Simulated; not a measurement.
# How many bands does the GW gap of VBiO4 (Dreyerite) need?

Wanted: a G0W0 gap for VBiO4 (Dreyerite) that is converged in bands and cutoff, or an estimate of the limit.

Main program and level: unnamed code; G0W0 on r2SCAN, plane waves, PAW; PAW set soft_1.

### 1. The starting structure

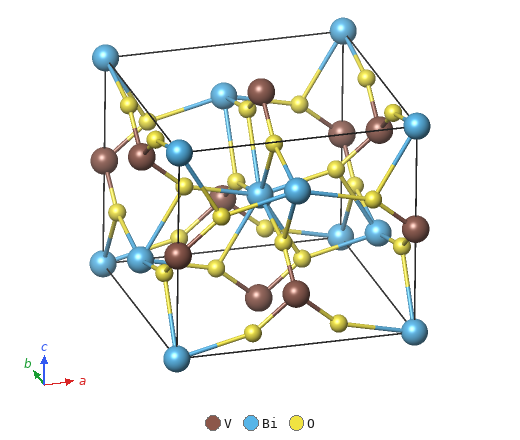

Start, viewed slightly off an axis; vanadium brown, bismuth blue, oxygen yellow. This picture shows the conventional cell, with its axes. Some periodic images of atoms are drawn too.

Geometry: measured cell, ions relaxed with r2SCAN. The runs that relaxed it are not among those shown. Spin-orbit coupling is left out unless a step names it.

### 2. 158 empty bands, screening to 54 eV

G0W0 replaces the xc potential by the self-energy, built once from these orbitals. Only a window of levels is corrected, while the sums run over the empty bands that the input names. This step takes PAW set soft_1 files.

input.yaml reads:

```yaml
crystal:
  lattice:
    - [-3.6515, 3.6515, 3.292]
    - [3.6515, -3.6515, 3.292]
    - [3.6515, 3.6515, -3.292]
  atoms:
    - { symbol: V, position: [0.5, 0.5, 0.0] }
    - { symbol: V, position: [0.25, 0.75, 0.5] }
    - { symbol: Bi, position: [0.75, 0.25, 0.5] }
    - { symbol: Bi, position: [0.0, 0.0, 0.0] }
    - { symbol: O, position: [0.152062534, 0.3328889632, 0.8191735708] }
    - { symbol: O, position: [0.0828889632, 0.7637153925, 0.6808264292] }
    - { symbol: O, position: [0.5137153925, 0.3328889632, 0.1808264292] }
    - { symbol: O, position: [0.0828889632, 0.402062534, 0.3191735708] }
    - { symbol: O, position: [0.597937466, 0.9171110368, 0.6808264292] }
    - { symbol: O, position: [0.6671110368, 0.847937466, 0.1808264292] }
    - { symbol: O, position: [0.2362846075, 0.9171110368, 0.3191735708] }
    - { symbol: O, position: [0.6671110368, 0.4862846075, 0.8191735708] }
kpoints:
  mp_grid: { grid: [4, 4, 4] }
hamiltonian:
  xc: r2scan
  pseudopotentials: { kind: paw, paw: { folder: soft_1 } }
scf:
  occupations: { method: fixed }
gw:
  n_empty_bands: 158
  ecut_chi: 54
  qp_bands: [v4, c4]
  qp_kpoints: band_edges
  screening: { model: contour_deformation }
```

Started as:

```
$ dft run input.yaml --threads 3 --pin off --max-ram 92160MiB --backend cuda --events-out ev --progress --plain --runs-dir out --devices 1 --max-vram 13GiB
```

Numbers of over 12 decimals in the logs are rounded to 6 here.

The log of the run:

```text
GPUs: using 1 of 1 available (devices: 1).
Engine: dft, x86_64-unknown-linux-gnu
Pseudopotentials: kind: paw
Pseudopotential: V, paw, valence charge 13, recommended cutoff 500 eV (meta_gga), soft_1/V.paw
Pseudopotential: Bi, paw, valence charge 15, recommended cutoff 500 eV (meta_gga), soft_1/Bi.paw
Pseudopotential: O, paw, valence charge 6, recommended cutoff 500 eV (meta_gga), soft_1/O.paw
Functional definition: r2SCAN
  parameter k0 = 0.174
  parameter k1 = 0.065
  parameter a1 = 4.9479
  exchange = r2scan_x(k0 = k0, k1 = k1, a1 = a1)
  correlation = r2scan_c
device memory: the entry about to start is reckoned to put 3.5 GiB on a device that reports 39.9 GiB free (of which the cap on the GPU budget leaves the run 13.0 GiB)
GPU FFT provider: cuFFT
GPU libraries: cuBLAS 13.8.2, cuFFT 12.4.0, cuSOLVER 12.3.4
Crystal: 12 atoms, lattice volume = 175.575 Å³
Basis set: ecut = 500 eV, 4449 PW (Γ), exchange–correlation on 180×180×180 points (64 copies of the dense FFT grid, shifted against one another)
Bands: 64, of which v1, the nominal top of the filled ones, is band 52 counted from 1 (51 counted from 0)
Symmetry: 16 space group operations
Space group: I41/amd (ITA 141), of the structure as read, at distance tolerance 5.6e-5 Å
k-points: 13 of 64
Non-local potential: V, projectors of the file, l = 0: 3, l = 1: 2, l = 2: 3, l = 3: 1
Non-local potential: Bi, projectors of the file, l = 0: 2, l = 1: 2, l = 2: 2, l = 3: 1
Non-local potential: O, projectors of the file, l = 0: 2, l = 1: 2, l = 2: 1
PAW form: soft (Blöchl's): semilocal exchange-correlation on the pseudo side does not see the compensation charge
PAW frozen core: V, regenerated for the run's functional (the file was generated under x = pbe(κ = 0.804, μ = 0.219515), c = pbe(β = 0.066725))
PAW frozen core: Bi, regenerated for the run's functional (the file was generated under x = pbe(κ = 0.804, μ = 0.219515), c = pbe(β = 0.066725))
PAW frozen core: O, regenerated for the run's functional (the file was generated under x = pbe(κ = 0.804, μ = 0.219515), c = pbe(β = 0.066725))
PAW one-centre angular grid: V, 590 points (default); XC on 160 Gauss nodes
PAW one-centre angular grid: Bi, 590 points (default); XC on 160 Gauss nodes
PAW one-centre angular grid: O, 302 points (default); XC on 160 Gauss nodes
Initial density: superposition of atomic densities (chi_scale 0.1, normalization cell, long waves kept (reshape's long-wave potential 0.01 eV rms))
Initial wavefunctions: pseudopotential atomic-orbital guess
GPU buffer pool allocated for 91125 grid points (all kernels)
GPU transforms: local potential and band sums: pruned to the plane-wave sphere, on 45×45×45
Functional: x = r2scan, c = r2scan; τ floored in thin density (d = 2e-4 eV/Å³)
SCF iter   1: F=—  HF=-35215.685630 eV  |F-HF|=—  |Δ(HF+E_count)|=         —  Δρ=6.67e-2  dr2=1.36e1  dr2_τ=9.56e-1  ethr=3.10e-3  ⟨swp⟩=4.1  Hψ=2590  notcnv=0  defer=104
preconditioner: auto → Resta (q_TF=auto, 2.500 Å⁻¹)  ε∞=4.4  [insulator: Δε(μ)=2.333 eV  Ē_g=14.202 eV  n_scr=46 (ndim 8)  ℏωp=26.3 eV  f_vac=0.026  ε∞_Penn≈4.4]
SCF iter   2: F=—  HF=-35214.112899 eV  |F-HF|=—  |Δ(HF+E_count)|=    1.57e0  Δρ=4.99e-2  dr2=4.20e0  dr2_τ=2.18e-1  ethr=3.10e-3  ⟨swp⟩=3.3  Hψ=1593  notcnv=0  defer=109
SCF iter   3: F=—  HF=-35214.324120 eV  |F-HF|=—  |Δ(HF+E_count)|=   2.11e-1  Δρ=4.64e-2  dr2=4.53e0  dr2_τ=3.41e-1  ethr=3.10e-3  ⟨swp⟩=2.1  Hψ=1670  notcnv=0  defer=98
SCF iter   4: F=—  HF=-35213.930057 eV  |F-HF|=—  |Δ(HF+E_count)|=   3.94e-1  Δρ=1.18e-2  dr2=1.52e-1  dr2_τ=1.22e-2  ethr=3.10e-3  ⟨swp⟩=2.1  Hψ=1084  notcnv=0  defer=88
SCF iter   5: F=—  HF=-35213.965710 eV  |F-HF|=—  |Δ(HF+E_count)|=   3.57e-2  Δρ=2.27e-3  dr2=5.93e-3  dr2_τ=6.91e-4  ethr=1.46e-4  ⟨swp⟩=2.0  Hψ=1347  notcnv=0  defer=97
SCF iter   6: F=—  HF=-35213.968821 eV  |F-HF|=—  |Δ(HF+E_count)|=   3.11e-3  Δρ=5.22e-4  dr2=5.53e-4  dr2_τ=2.66e-5  ethr=5.71e-6  ⟨swp⟩=2.0  Hψ=1111  notcnv=0  defer=130
SCF iter   7: F=—  HF=-35213.969006 eV  |F-HF|=—  |Δ(HF+E_count)|=   1.85e-4  Δρ=2.91e-4  dr2=2.01e-4  dr2_τ=6.74e-6  ethr=5.32e-7  ⟨swp⟩=2.3  Hψ=1194  notcnv=0  defer=130
SCF iter   8: F=—  HF=-35213.968993 eV  |F-HF|=—  |Δ(HF+E_count)|=   1.27e-5  Δρ=6.21e-5  dr2=9.74e-6  dr2_τ=9.70e-8  ethr=1.93e-7  ⟨swp⟩=1.9  Hψ=920  notcnv=0  defer=85
SCF iter   9: F=—  HF=-35213.968993 eV  |F-HF|=—  |Δ(HF+E_count)|=   2.01e-7  Δρ=8.48e-6  dr2=2.28e-7  dr2_τ=5.79e-9  ethr=9.36e-9  ⟨swp⟩=2.1  Hψ=1086  notcnv=0  defer=85
SCF iter  10: F=-35213.968993 eV  HF=-35213.968994 eV  |F-HF|=1.52e-8  |Δ(HF+E_count)|=   5.96e-8  Δρ=3.05e-6  dr2=2.40e-8  dr2_τ=6.37e-10  ethr=9.62e-11  ⟨swp⟩=9.8  Hψ=2926  notcnv=0
SCF 1 converged in 10 iterations: F = -35213.968993 eV  dr2 = 2.40e-8
  greatest PAW one-centre occupation: 1.000 electrons in one spin orbital (limit 2), on the V atom at site 1 (counted from 0), in its partial waves of l = 0
device memory: the entry about to start is reckoned to put 4.2 GiB (of the 4.3 GiB reckoned in all, the device holds 0.1 GiB already) on a device that reports 37.4 GiB free (of which the cap on the GPU budget leaves the run 12.9 GiB)
NSCF: frozen V_eff on 13 k-points
the band table was solved once the SCF had ended and its energy, with any forces and stress, was formed, with the checks that follow a solve (3070 applications of the Hamiltonian). They found nothing against the state; the energy, forces and stress were not computed again (output.eigenvalues in the input reference)
device memory: the entry about to start is reckoned to put 2.8 GiB on a device that reports 34.6 GiB free (of which the cap on the GPU budget leaves the run 13.0 GiB)
NSCF: frozen V_eff on 13 k-points
G₀W₀ screening: q 1/13
[... further progress lines ...]
device memory: the entry about to start is reckoned to put 0.8 GiB on a device that reports 33.7 GiB free (of which the cap on the GPU budget leaves the run 13.0 GiB)
NSCF: frozen V_eff on 1 k-points
SCF converged after 10 iterations
Free energy (F): -35213.968993 eV
Harris-Foulkes:  -35213.968994 eV  (|F-HF|=1.52e-8)
Internal energy: -35213.968993 eV  (E = F + TS)
E sigma→0 (E₀):  -35213.968993 eV
Fermi energy:    5.924880 eV
--- Per-component energies (eV) ---
  E_band       = -981.742708
  E_kinetic    = 2434.357332
  E_local      = -8949.325747  (includes V_loc(G=0)·N_el)
  E_nonlocal   = 1387.754711
  E_hartree    = 3429.648289
  E_xc         = -1073.740647
  E_vxc        = -1427.813967  (∫ρ·V_xc dr)
  E_paw        = -24945.858380  (= ΣΔE_a)
  E_vpaw       = -1380.207506  (= ΣTr[D̂ρ^β])
  E_aug_tail   = 0.003532  (compensation charges beyond the density's cutoff)
  E_vtau       = 94.201985  (kinetic-family band-sum trace: ∫τ·v_τ [+ j·A + Jᵃ·Aᵃ] dr)
  E_ewald      = -7497.771717
  E_core_change = 0.963634  (= ΣΔE_core)
  E_smearing   = -0.000000  (= −TS)
  E_closure    = -0.000000  (closes the sum)
  Σ components = -35213.968993   (vs F -35213.968993, Δ=0.00e0)
--- Band table (eV; the first three rows and the last of 13) ---
  k-point 0: bands = [... 48 lower, 5.2536, 5.4227, 5.4227, 5.6508, 9.4641, 9.9996, 10.0343, 10.0460, ... 8 higher]
  k-point 1: bands = [... 48 lower, 5.3157, 5.3186, 5.5302, 5.5813, 9.4882, 9.8638, 9.9878, 10.0902, ... 8 higher]
  k-point 2: bands = [... 48 lower, 5.3326, 5.3326, 5.5606, 5.5606, 9.6391, 9.6391, 9.9455, 9.9455, ... 8 higher]
  k-point 12: bands = [... 48 lower, 5.1690, 5.1690, 5.3966, 5.3966, 9.8044, 9.8044, 9.9154, 9.9154, ... 8 higher]
--- G₀W₀: contour deformation, 6 samples at zero and on the imaginary axis and 1 off it, 64 q-points, 158 empty bands' worth ---
  eigenvalues of the whole cell's RPA ε∞ on this k-mesh (on a slab, of 1 + 4πα/V) = 4.5839, 4.5839, 5.9488; static W/v taken at q = 0 is 0.199559
  gw.qp_kpoints: band_edges: 12 of 13 stored k-points solved, in 1 pass; an edge of the gap read off the rows below is read off those points alone
    valence top: of the k-points left out ik 12 came nearest to being solved in a further pass, in band 51 (counted from 1, as in the quasiparticle table): it holds the edge there only if its correction is more favourable than any solved in that band by at least 0.540 eV; those differ by 0.221 eV
    conduction bottom: of the k-points left out ik 12 came nearest to being solved in a further pass, in band 54 (counted from 1, as in the quasiparticle table): it holds the edge there only if its correction is more favourable than any solved in that band by at least 0.624 eV; those differ by 0.269 eV
    ik  band        ε_KS         Σx   Σc(E_QP)       V_xc       Z   E_QP_lin       E_QP  E_QP is
     0    49      5.2536   -25.2568     4.9636   -20.3869  0.7274     5.3471     5.3473  root
     0    50      5.4227   -25.5242     4.7435   -20.9902  0.7339     5.6315     5.6322  root
     0    51      5.4227   -25.5242     4.7435   -20.9902  0.7339     5.6315     5.6322  root
     0    52      5.6508   -25.6188     4.8910   -20.8814  0.7317     5.8039     5.8043  root
     0    53      9.4641   -15.8355    -5.7927   -23.4236  0.7276    11.3295    11.2596  root
     0    54      9.9996   -17.0825    -5.5980   -24.5626  0.7152    11.9692    11.8816  root
     0    55     10.0343   -16.8380    -5.7249   -24.4171  0.7161    11.9794    11.8886  root
     0    56     10.0460   -14.5535    -5.0006   -21.1195  0.7550    11.6555    11.6114  root
     1    49      5.3157   -25.3731     4.7423   -20.8233  0.7333     5.5075     5.5081  root
     1    50      5.3186   -24.7291     3.9044   -21.0409  0.7495     5.5341     5.5348  root
     1    51      5.5302   -25.4674     4.8887   -20.7158  0.7311     5.6670     5.6674  root
     1    52      5.5813   -25.1713     4.2601   -21.1685  0.7420     5.8375     5.8385  root
     1    53      9.4882   -15.7898    -5.6135   -23.1709  0.7313    11.3217    11.2558  root
     1    54      9.8638   -16.7114    -5.4982   -24.0402  0.7227    11.7737    11.6944  root
     1    55      9.9878   -16.9258    -5.6796   -24.4749  0.7160    11.9455    11.8573  root
     1    56     10.0902   -16.8000    -5.6288   -24.2476  0.7214    11.9947    11.9090  root
     2    49      5.3326   -25.2683     4.9054   -20.4789  0.7295     5.4483     5.4486  root
     2    50      5.3326   -25.2683     4.9054   -20.4789  0.7295     5.4483     5.4486  root
     2    51      5.5606   -24.8223     3.8469   -21.2582  0.7486     5.8422     5.8434  root
     2    52      5.5606   -24.8223     3.8469   -21.2582  0.7486     5.8422     5.8434  root
     2    53      9.6391   -16.1654    -5.3714   -23.3030  0.7310    11.4729    11.4054  root
     2    54      9.6391   -16.1654    -5.3714   -23.3030  0.7310    11.4729    11.4054  root
     2    55      9.9455   -16.7884    -5.7287   -24.3704  0.7182    11.8852    11.7988  root
     2    56      9.9455   -16.7884    -5.7287   -24.3704  0.7182    11.8852    11.7988  root
[...]
11    49      5.1809   -24.9932     4.8878   -20.1866  0.7285     5.2621     5.2622  root
    11    50      5.1809   -24.9932     4.8878   -20.1866  0.7285     5.2621     5.2622  root
    11    51      5.5293   -24.8319     3.7671   -21.3556  0.7499     5.8190     5.8202  root
    11    52      5.5293   -24.8319     3.7671   -21.3556  0.7499     5.8190     5.8202  root
    11    53      9.6490   -15.8989    -5.2176   -22.8318  0.7390    11.4246    11.3642  root
    11    54      9.6490   -15.8989    -5.2176   -22.8318  0.7390    11.4246    11.3642  root
    11    55      9.9024   -16.5138    -5.5871   -23.9213  0.7223    11.8015    11.7228  root
    11    56      9.9024   -16.5138    -5.5871   -23.9213  0.7223    11.8015    11.7228  root
```

Wall time 36 s (1 × NVIDIA H100 80GB HBM3 (shared by 6 runs) with 3 threads of AMD EPYC 7R13 (Zen 3), shared host); peak memory 1.6 GiB; 20 s of CPU time.

Numbers from this step:

```yaml
bands_summed: 210
rpa_eps_infinity_on_this_mesh_eigenvalues: 4.584, 4.584, 5.949
plane_waves_in_the_screening_matrix: 159
q_points_in_the_mesh: 64
g0w0_gap_on_the_mesh: 4.540 eV
k_of_the_valence_top: 0.25, -0.5, -0.5
k_of_the_conduction_bottom: 0, -0.5, 0
starting_gap_on_the_mesh: 3.169 eV
z_at_the_valence_top: 0.7640
z_at_the_conduction_bottom: 0.7436
least_direct_g0w0_gap_on_the_computed_points: 4.563 eV
```

The gap on the mesh goes from 3.17 eV to 4.54 eV, a correction of +1.37 eV. Between the two edge states, bare exchange in place of the xc potential would open the gap by 10.15 eV, and correlation takes back 8.78 eV.

### 3. 447 empty bands, screening to 108 eV

Bands and screening cutoff are moved together, since each hides the error of the other.

input.yaml: that of step 2 with these lines changed.

```diff
@@ -26,4 +26,4 @@
 gw:
-  n_empty_bands: 158
-  ecut_chi: 54
+  n_empty_bands: 447
+  ecut_chi: 108
   qp_bands: [v4, c4]
```

The log of the run:

```text
GPUs: using 1 of 1 available (devices: 1).
[...]
GPU FFT provider: cuFFT
GPU libraries: cuBLAS 13.8.2, cuFFT 12.4.0, cuSOLVER 12.3.4
Crystal: 12 atoms, lattice volume = 175.575 Å³
Basis set: ecut = 500 eV, 4449 PW (Γ), exchange–correlation on 180×180×180 points (64 copies of the dense FFT grid, shifted against one another)
Bands: 64, of which v1, the nominal top of the filled ones, is band 52 counted from 1 (51 counted from 0)
Symmetry: 16 space group operations
[...]
k-points: 13 of 64
[...]
GPU buffer pool allocated for 91125 grid points (all kernels)
[...]
SCF iter   1: F=—  HF=-35215.685630 eV  |F-HF|=—  |Δ(HF+E_count)|=         —  Δρ=6.67e-2  dr2=1.36e1  dr2_τ=9.56e-1  ethr=3.10e-3  ⟨swp⟩=4.1  Hψ=2590  notcnv=0  defer=104
[...]
SCF iter  10: F=-35213.968993 eV  HF=-35213.968994 eV  |F-HF|=1.52e-8  |Δ(HF+E_count)|=   5.96e-8  Δρ=3.05e-6  dr2=2.40e-8  dr2_τ=6.37e-10  ethr=9.62e-11  ⟨swp⟩=9.8  Hψ=2926  notcnv=0
SCF 1 converged in 10 iterations: F = -35213.968993 eV  dr2 = 2.40e-8
[...]
NSCF: frozen V_eff on 13 k-points
[...]
G₀W₀ screening: q 1/13
[... further progress lines ...]
[...]
SCF converged after 10 iterations
Free energy (F): -35213.968993 eV
[...]
Internal energy: -35213.968993 eV  (E = F + TS)
E sigma→0 (E₀):  -35213.968993 eV
Fermi energy:    5.924880 eV
[...]
--- Band table (eV; the first three rows and the last of 13) ---
  k-point 0: bands = [... 48 lower, 5.2536, 5.4227, 5.4227, 5.6508, 9.4641, 9.9996, 10.0343, 10.0460, ... 8 higher]
  k-point 1: bands = [... 48 lower, 5.3157, 5.3186, 5.5302, 5.5813, 9.4882, 9.8638, 9.9878, 10.0902, ... 8 higher]
  k-point 2: bands = [... 48 lower, 5.3326, 5.3326, 5.5606, 5.5606, 9.6391, 9.6391, 9.9455, 9.9455, ... 8 higher]
  k-point 12: bands = [... 48 lower, 5.1690, 5.1690, 5.3966, 5.3966, 9.8044, 9.8044, 9.9154, 9.9154, ... 8 higher]
[...]
bands read: the sum over 499 bands ends inside a degenerate multiplet in 5 slots, whose members it reads at an even weight; the widest, k=0: bands 499 to 500 (counted from 1) at 1/2 each
[...]
0    49      5.2536   -25.2568     4.7789   -20.3869  0.7203     5.1624     5.1626  root
     0    50      5.4227   -25.5242     4.5148   -20.9902  0.7266     5.4035     5.4035  root
     0    51      5.4227   -25.5242     4.5148   -20.9902  0.7266     5.4035     5.4035  root
     0    52      5.6508   -25.6188     4.6888   -20.8814  0.7242     5.6021     5.6021  root
     0    53      9.4641   -15.8355    -6.2319   -23.4236  0.7208    10.8571    10.8204  root
     0    54      9.9996   -17.0825    -6.0300   -24.5626  0.7075    11.4968    11.4496  root
     0    55     10.0343   -16.8380    -6.1789   -24.4171  0.7078    11.4816    11.4345  root
     0    56     10.0460   -14.5535    -5.3915   -21.1195  0.7493    11.2437    11.2204  root
[...]
11    53      9.6490   -15.8989    -5.6533   -22.8318  0.7319    10.9597    10.9286  root
    11    54      9.6490   -15.8989    -5.6533   -22.8318  0.7319    10.9597    10.9286  root
    11    55      9.9024   -16.5138    -6.0257   -23.9213  0.7148    11.3257    11.2843  root
    11    56      9.9024   -16.5138    -6.0257   -23.9213  0.7148    11.3257    11.2843  root
```

Run time: 46 s. Hardware: 1 × NVIDIA H100 80GB HBM3 (shared by 6 runs) with 3 threads; peak memory 2.3 GiB.

This step gave:

* bands summed: 499
* RPA ε∞ on this mesh (eigenvalues): 4.540, 4.540, 5.881
* plane waves in the screening matrix: 449
* q-points in the mesh: 64
* G0W0 gap on the mesh: 4.383 eV
* k of the valence top: 0.25, -0.5, -0.5
* k of the conduction bottom: 0, -0.5, 0
* starting gap on the mesh: 3.169 eV
* Z at the valence top: 0.7573
* Z at the conduction bottom: 0.7371
* least direct G0W0 gap on the computed points: 4.386 eV

Against the run with 4×4×4 mesh, 158 empty bands, screening to 54 eV, PAW set soft_1 files, the gap moves by −0.16 eV.

### 4. 962 empty bands, screening to 180 eV

input.yaml: that of step 3 with these lines changed.

```diff
@@ -26,4 +26,4 @@
 gw:
-  n_empty_bands: 447
-  ecut_chi: 108
+  n_empty_bands: 962
+  ecut_chi: 180.0
   qp_bands: [v4, c4]
```

The log of the run:

```text
GPUs: using 1 of 1 available (devices: 1).
[...]
GPU FFT provider: cuFFT
GPU libraries: cuBLAS 13.8.2, cuFFT 12.4.0, cuSOLVER 12.3.4
Crystal: 12 atoms, lattice volume = 175.575 Å³
Basis set: ecut = 500 eV, 4449 PW (Γ), exchange–correlation on 180×180×180 points (64 copies of the dense FFT grid, shifted against one another)
Bands: 64, of which v1, the nominal top of the filled ones, is band 52 counted from 1 (51 counted from 0)
[...]
0    56     10.0460   -14.5535    -5.5954   -21.1195  0.7462    11.0321    11.0165  root
[...]
11    53      9.6490   -15.8989    -5.8753   -22.8318  0.7280    10.7273    10.7066  root
    11    54      9.6490   -15.8989    -5.8753   -22.8318  0.7280    10.7273    10.7066  root
    11    55      9.9024   -16.5138    -6.2558   -23.9213  0.7107    11.0821    11.0542  root
    11    56      9.9024   -16.5138    -6.2558   -23.9213  0.7107    11.0821    11.0542  root
[key lines of the parts left out:]
SCF converged after 10 iterations
Free energy (F): -35213.968993 eV
Fermi energy:    5.924880 eV
```

Elapsed: 1.7 min, on 1 × NVIDIA H100 80GB HBM3 (shared by 6 runs) with 3 threads; peak memory 4.1 GiB; 2.3 min of CPU time.

Numbers from this step:

```yaml
bands_summed: 1014
rpa_eps_infinity_on_this_mesh_eigenvalues: 4.510, 4.510, 5.837
plane_waves_in_the_screening_matrix: 951
g0w0_gap_on_the_mesh: 4.444 eV
k_of_the_valence_top: 0, -0.5, 0
k_of_the_conduction_bottom: 0, -0.5, 0
starting_gap_on_the_mesh: 3.169 eV
least_direct_g0w0_gap_on_the_computed_points: 4.444 eV
```

Against the run with 4×4×4 mesh, 447 empty bands, screening to 108 eV, PAW set soft_1 files, the gap moves by +0.06 eV.

[end of part 1 of 2]

[Paths, hosts, dates, memory and timing lines, banners, echoed tables and standing remarks are left out of the program output.]

[Logs are printed without paths, hosts, clocks, repeated set-up lines and the standing remarks that a program may print on its own settings, such as how far it seeks lower states.]

[Runs of the session that timed out or met a known fault of the program may be left out.]

[Cells called generated may have been cut or substituted from an entry of the Crystallography Open Database or the Materials Project.]

[Hosts, paths, dates, database ids (printed as entryN), source tags and the programs' standing remarks are cut or masked in the printed files.]
